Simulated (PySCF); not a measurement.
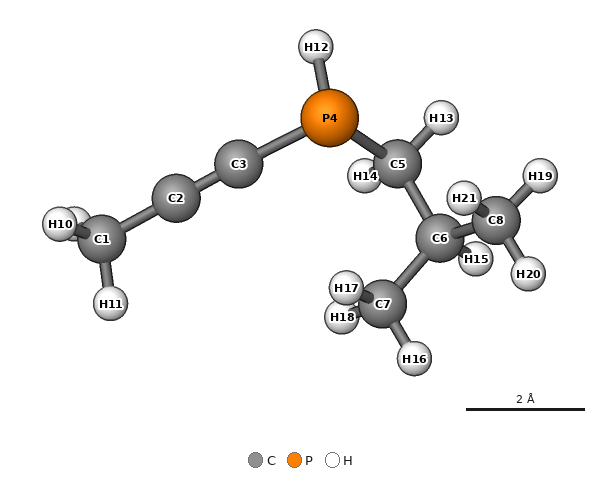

Fig. 1: The structure as given in the input (ball-and-stick view, seen at a tilt; atoms are numbered from 1 in the order of the input). Bond lengths as drawn: C–C 1.22 to 1.53 Å, C–H 1.10 to 1.11 Å, C–P 1.77 to 1.87 Å and H–P 1.43 Å.

**NMR shielding calculation, with input and output: C$_{7}$H$_{13}$P**

- system: C$_{7}$H$_{13}$P, SMILES CC#CPCC(C)C
- method: GIAO PBE0/pcSseg-1 NMR shielding, non-relativistic, gas phase (PySCF 2.14.0)

The geometry comes from this level: PBE0-D3(BJ)/def2-SVP. It belongs to a series of runs on one base structure; here: CH3 replaced by propynyl. Figures and captions count atoms from 1; the log counts them from 0 in places.

The input
```
{"job": {"kind": "nmr", "xc": "PBE0", "basis": "pcSseg-1"}, "charge": 0, "multiplicity": 1}
C      4.538918    -0.431710    -0.347574
C      3.267243    -0.378988     0.350444
C      2.197501    -0.341221     0.931940
P      0.663108    -0.107099     1.782028
C     -0.563488    -0.857330     0.581052
C     -1.167170     0.138649    -0.415412
C     -0.107661     0.777691    -1.306707
C     -2.019711     1.194722     0.279818
H      4.895189    -1.467745    -0.461462
H      5.312668     0.135802     0.193428
H      4.449003     0.006162    -1.354370
H      0.764700    -1.248016     2.634691
H     -1.364400    -1.275905     1.214303
H     -0.090464    -1.700542     0.054458
H     -1.836336    -0.454946    -1.065595
H     -0.573710     1.409427    -2.078785
H      0.572932     1.417615    -0.720952
H      0.510138     0.018405    -1.810364
H     -2.827210     0.734906     0.871330
H     -2.483925     1.872013    -0.453545
H     -1.411108     1.807892     0.964217
```

The first line tells a small driver script what to run in PySCF; the rest is the geometry in Å.

Run on 1 CPU thread, shared host.

Run as:
```bash
OMP_NUM_THREADS=1 python <driver script> task.json out
```

What the program printed
```
coarse grid: 17288 points
cycle   1  E = -615.2315827121  dE =  6.363e-01  |g| = 4.759e-01  |ddm| = 4.279e+00
cycle   2  E = -615.2174643846  dE =  1.412e-02  |g| = 5.293e-01  |ddm| = 1.103e+00
cycle   3  E = -615.2910917034  dE = -7.363e-02  |g| = 9.921e-02  |ddm| = 6.325e-01
cycle   4  E = -615.2926147381  dE = -1.523e-03  |g| = 6.091e-02  |ddm| = 1.227e-01
cycle   5  E = -615.2935209825  dE = -9.062e-04  |g| = 1.256e-02  |ddm| = 5.639e-02
cycle   6  E = -615.2935589331  dE = -3.795e-05  |g| = 3.407e-03  |ddm| = 1.642e-02
cycle   7  E = -615.2935617546  dE = -2.821e-06  |g| = 6.913e-04  |ddm| = 4.192e-03
final grid: 160224 points
cycle   8  E = -615.3447641670  dE = -4.334e-05  |g| = 8.757e-03  |ddm| = 3.917e-02
cycle   9  E = -615.3447557088  dE =  8.458e-06  |g| = 1.047e-02  |ddm| = 1.831e-02
cycle  10  E = -615.3447843628  dE = -2.865e-05  |g| = 1.008e-03  |ddm| = 1.084e-02
cycle  11  E = -615.3447845827  dE = -2.199e-07  |g| = 4.236e-04  |ddm| = 1.215e-03
cycle  12  E = -615.3447846177  dE = -3.507e-08  |g| = 1.884e-04  |ddm| = 4.514e-04
cycle  13  E = -615.3447846267  dE = -8.985e-09  |g| = 3.068e-05  |ddm| = 1.748e-04
cycle  14  E = -615.3447846270  dE = -2.428e-10  |g| = 8.903e-06  |ddm| = 5.523e-05
```

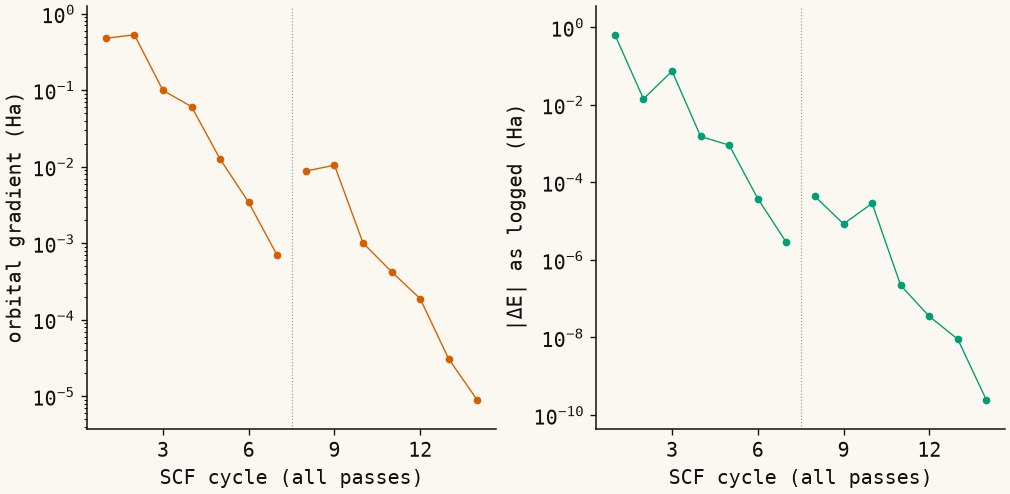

Fig. 2: Convergence of the self-consistent field: orbital gradient and size of the energy change against the SCF cycle. The dotted line marks the change from a coarse to the final integration grid. The first 7 cycles use a coarse grid, the final grid takes over at cycle 8, and the field converges after 14 cycles in all.

```
converged SCF energy = -615.3447846270

GIAO shielding tensors (ppm)
atom      isotropic    diamagn.    paramagn.     s11        s22        s33       span
  0 C      178.341     251.292     -72.951    169.635    169.848    195.540     25.906
  1 C       76.520     270.312    -193.793    -14.328     -0.451    244.337    258.665
  2 C      102.054     273.135    -171.081      7.849     23.397    274.915    267.066
  3 P      450.825     966.586    -515.760    388.544    476.991    486.941     98.397
  4 C      149.283     252.579    -103.296    142.695    148.093    157.061     14.365
  5 C      155.700     245.441     -89.740    149.552    156.437    161.111     11.558
  6 C      160.143     250.824     -90.680    148.226    153.811    178.393     30.168
  7 C      161.728     247.535     -85.806    142.244    157.910    185.032     42.789
  8 H       29.311      26.593       2.718     24.211     27.397     36.326     12.115
  9 H       29.278      24.081       5.197     24.201     27.336     36.296     12.095
 10 H       29.324      31.368      -2.044     24.219     28.335     35.418     11.199
 11 H       27.241      28.700      -1.459     21.568     26.596     33.558     11.991
 12 H       29.979      32.529      -2.550     24.560     29.105     36.272     11.712
 13 H       28.847      33.414      -4.567     23.987     28.533     34.022     10.035
 14 H       29.308      32.276      -2.968     25.590     26.603     35.731     10.142
 15 H       30.291      31.444      -1.153     25.798     28.079     36.995     11.197
 16 H       30.284      33.456      -3.173     26.545     30.088     34.218      7.672
 17 H       30.165      33.922      -3.757     25.909     28.516     36.071     10.162
 18 H       30.551      29.681       0.869     26.197     27.745     37.710     11.513
 19 H       30.363      29.362       1.001     25.960     28.041     37.087     11.128
 20 H       29.788      29.805      -0.017     25.333     30.096     33.937      8.604
```

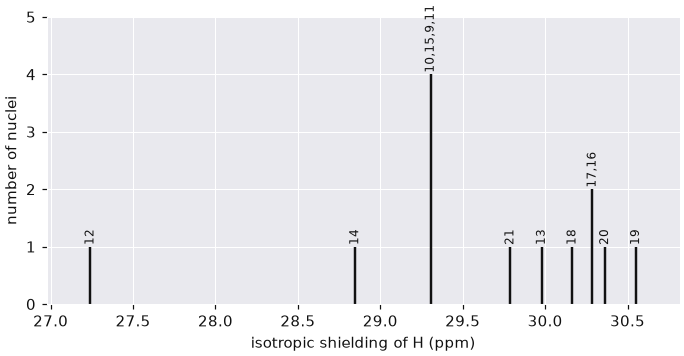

Fig. 3: Isotropic shieldings of the hydrogen nuclei in this fixed geometry, labelled by atom number; shielding grows to the right, so chemical shift grows to the left. The least shielded is H12 (27.2 ppm), the most shielded H19 (30.6 ppm).

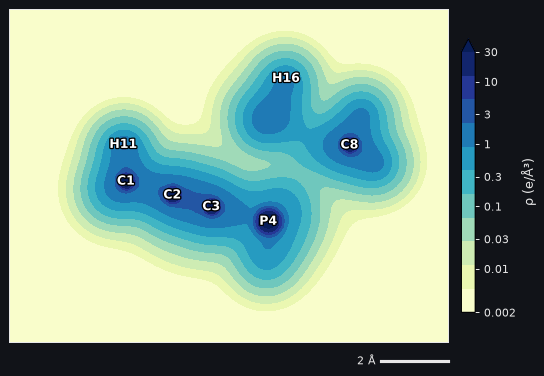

Fig. 4: Electron density on the plane of atoms C2, C1 and H11. The section cuts through C, P and H sites. C–C (1.22 Å): ρ is about 2.6 e/Å³ halfway. C–P (1.77 Å): ρ is about 1.2 e/Å³ halfway. C–H (1.10 Å): ρ is about 1.9 e/Å³ halfway.

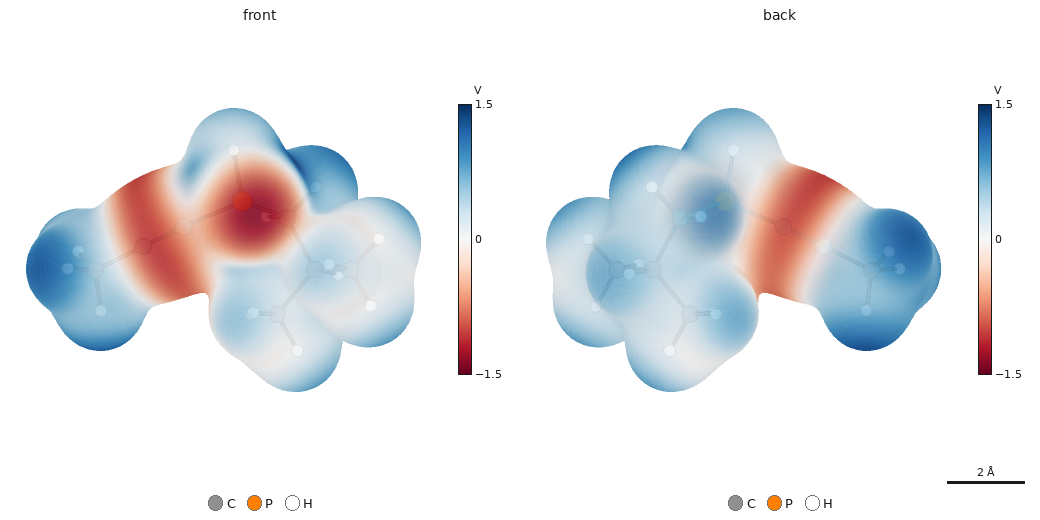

Fig. 5: The electrostatic potential painted on the density surface at 0.004 e/bohr³, seen face on and from behind; red is negative and blue positive.

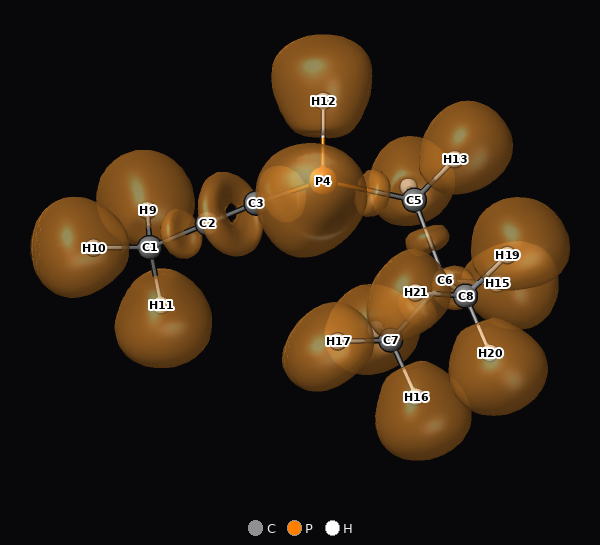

Fig. 6: Isosurface of the electron localisation function at 0.85 (orange), seen at a tilt. Core shells and regions of very low density are left out. Along the contacts the grid gives the following. C–C (1.22 Å): the ELF peaks at about 0.85 between the atoms (a double or triple bond). C–P (1.77 Å): the ELF peaks at about 0.95 between the atoms (a covalent bond).

Key numbers

| quantity | value |
| --- | --- |
| outcome | converged |
| total energy | −615.344785 hartree |
| HOMO | −6.45 eV |
| LUMO | 0.18 eV |
| dipole moment | 1.59 D |
| isotropic shielding, C | 76.5 to 178.3 ppm |
| isotropic shielding, P | 450.8 ppm |
| isotropic shielding, H | 27.2 to 30.6 ppm |
| wall time | 49 s |
| peak memory | 0.96 GiB |

Hardware used: one thread of Arm Neoverse V1. The machine was shared with other jobs.
